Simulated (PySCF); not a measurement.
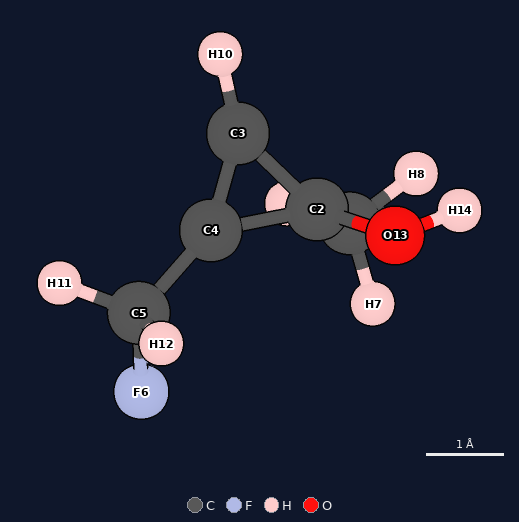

Fig. 1: The structure as given in the input (ball-and-stick view, seen at a tilt; atoms are numbered from 1 in the order of the input). Bond lengths as drawn: C–C 1.31 to 1.51 Å, C–F 1.37 Å, C–H 1.09 to 1.10 Å, C–O 1.40 Å and H–O 0.96 Å.

**C₅H₇FO: NMR shielding calculation**

- system: C₅H₇FO
- method: GIAO PBE0/pcSseg-1 NMR shielding, non-relativistic, gas phase (PySCF 2.14.0)

The geometry comes from this level: PBE0-D3(BJ)/def2-SVP. Figures and captions count atoms from 1; the log counts them from 0 in places.

Input file:
```
{"job": {"kind": "nmr", "xc": "PBE0", "basis": "pcSseg-1", "pop": false}, "charge": 0, "multiplicity": 1}
C      1.721950     0.192527     0.505657
C      0.273971     0.613855     0.590341
C     -0.482120     1.195271    -0.554187
C     -0.785593    -0.030465    -0.214013
C     -1.651356    -1.216957    -0.306681
F     -0.930758    -2.366267    -0.105741
H      1.913945    -0.650708     1.187485
H      2.393061     1.021211     0.792838
H      1.986551    -0.115272    -0.514570
H     -0.717044     2.076939    -1.148111
H     -2.144881    -1.267858    -1.291809
H     -2.432779    -1.151441     0.471599
O     -0.102417     0.994278     1.886873
H      0.619677     1.502390     2.271262
```

The first line tells a small driver script what to run in PySCF; the rest is the geometry in Å.

Run on 1 CPU thread, shared host.

Run as:
```bash
OMP_NUM_THREADS=1 python <driver script> task.json out
```

Log:
```
coarse grid: 11944 points
cycle   1  E = -369.1016591421  dE =  1.094e+00  |g| = 7.599e-01  |ddm| = 3.367e+00
cycle   2  E = -369.0210951943  dE =  8.056e-02  |g| = 1.046e+00  |ddm| = 1.484e+00
cycle   3  E = -369.2054461066  dE = -1.844e-01  |g| = 9.816e-02  |ddm| = 9.536e-01
cycle   4  E = -369.2073020876  dE = -1.856e-03  |g| = 3.396e-02  |ddm| = 1.364e-01
cycle   5  E = -369.2075654195  dE = -2.633e-04  |g| = 7.821e-03  |ddm| = 3.925e-02
cycle   6  E = -369.2075736401  dE = -8.221e-06  |g| = 4.543e-03  |ddm| = 1.007e-02
cycle   7  E = -369.2075785029  dE = -4.863e-06  |g| = 7.682e-04  |ddm| = 4.939e-03
final grid: 116456 points
cycle   8  E = -369.2672029302  dE = -3.187e-05  |g| = 9.661e-03  |ddm| = 3.164e-02
cycle   9  E = -369.2671864424  dE =  1.649e-05  |g| = 1.371e-02  |ddm| = 2.126e-02
cycle  10  E = -369.2672219207  dE = -3.548e-05  |g| = 1.060e-03  |ddm| = 1.236e-02
cycle  11  E = -369.2672221498  dE = -2.292e-07  |g| = 1.580e-04  |ddm| = 9.949e-04
cycle  12  E = -369.2672221536  dE = -3.716e-09  |g| = 8.635e-05  |ddm| = 2.217e-04
cycle  13  E = -369.2672221550  dE = -1.392e-09  |g| = 2.471e-05  |ddm| = 9.055e-05
cycle  14  E = -369.2672221551  dE = -1.247e-10  |g| = 9.653e-06  |ddm| = 3.366e-05
```

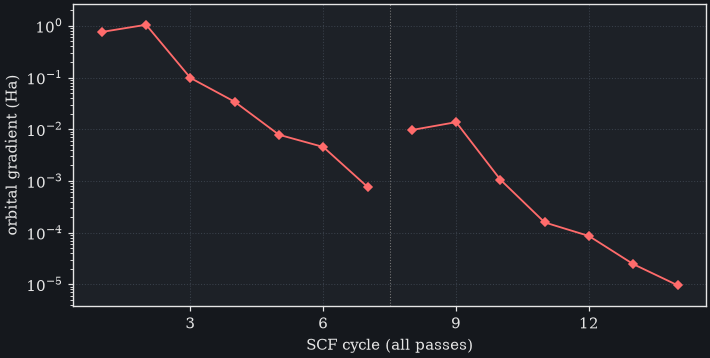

Fig. 2: Convergence of the self-consistent field: orbital gradient against the SCF cycle. The dotted line marks the change from a coarse to the final integration grid. The first 7 cycles use a coarse grid, the final grid takes over at cycle 8, and the field converges after 14 cycles in all.

```
converged SCF energy = -369.2672221551

GIAO shielding tensors (ppm)
atom      isotropic    diamagn.    paramagn.     s11        s22        s33       span
  0 C      156.014     247.020     -91.006    126.816    155.675    185.552     58.736
  1 C      129.840     240.911    -111.071     84.212     91.499    213.808    129.596
  2 C       54.692     256.891    -202.199    -64.107     52.320    175.864    239.971
  3 C       45.780     257.986    -212.206    -76.420     48.231    165.529    241.949
  4 C      106.491     238.955    -132.463     70.507     87.678    161.288     90.781
  5 F      425.772     473.098     -47.326    405.072    411.840    460.405     55.333
  6 H       28.933      29.301      -0.368     25.533     27.541     33.725      8.192
  7 H       29.656      28.964       0.692     26.495     27.628     34.844      8.350
  8 H       30.502      29.584       0.918     26.682     28.340     36.484      9.801
  9 H       23.656      32.929      -9.273     21.314     24.602     25.051      3.737
 10 H       25.827      26.239      -0.412     21.151     26.435     29.895      8.744
 11 H       25.758      26.518      -0.759     22.092     25.817     29.366      7.274
 12 O      237.722     387.497    -149.775    185.179    237.164    290.823    105.644
 13 H       30.632      31.596      -0.964     22.935     28.013     40.947     18.011
```

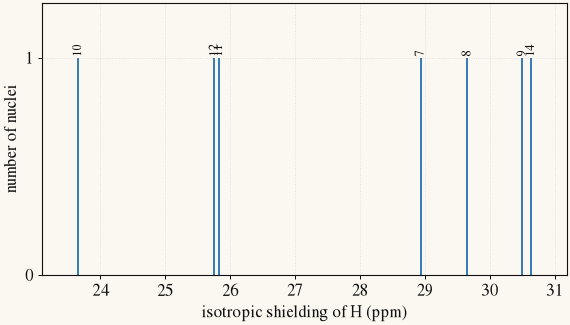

Fig. 3: Isotropic shieldings of the hydrogen nuclei in this fixed geometry, labelled by atom number; shielding grows to the right, so chemical shift grows to the left. The least shielded is H10 (23.7 ppm), the most shielded H14 (30.6 ppm).

Results in brief:

```csv
quantity,value
outcome,converged
total energy,−369.267222 hartree
HOMO,−7.22 eV
LUMO,−0.08 eV
dipole moment,2.01 D
"isotropic shielding, C",45.8 to 156.0 ppm
"isotropic shielding, F",425.8 ppm
"isotropic shielding, H",23.7 to 30.6 ppm
"isotropic shielding, O",237.7 ppm
wall time,11 s
peak memory,0.89 GiB
```

Hardware used: one thread of Arm Neoverse V2. The machine was shared with other jobs.
